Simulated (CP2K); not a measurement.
# The C K edge of carbon dioxide in the gas phase

Carbon dioxide (CO₂) as a free molecule: its C 1s excitations, computed by linear-response time-dependent DFT in CP2K (PBE with 45 % exact exchange, aug-cc-pVTZ basis) at a relaxed geometry; the core level is corrected by the GW2X method. Each line is drawn as a Gaussian of 0.6 eV full width. The dashed line marks the ionisation threshold.

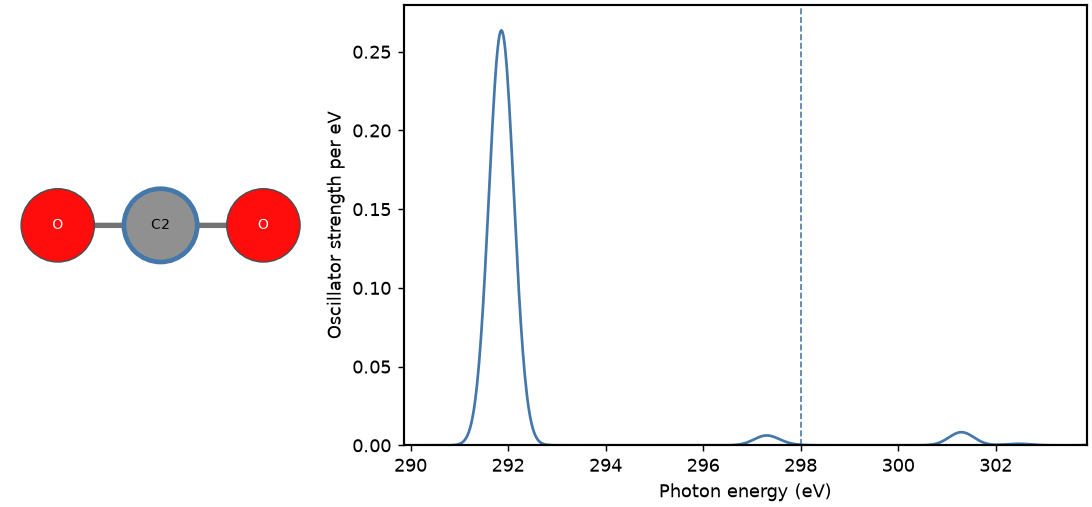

The first maximum lies at 291.9 eV, 6.1 eV below the threshold at 298.0 eV. Against measured spectra such C 1s lines come out up to 2.5 eV too high, by how much varies from molecule to molecule. Vibrations aren't included. Past the threshold the finite basis replaces the continuum by separate lines, which shouldn't be read one by one.

Measured cost: 13 s on 2 threads of Arm Neoverse V2, shared host (CP2K, core-level spectrum, PBEh(45%), all-electron, CO2, 3 atoms, basis aug-cc-pVTZ).
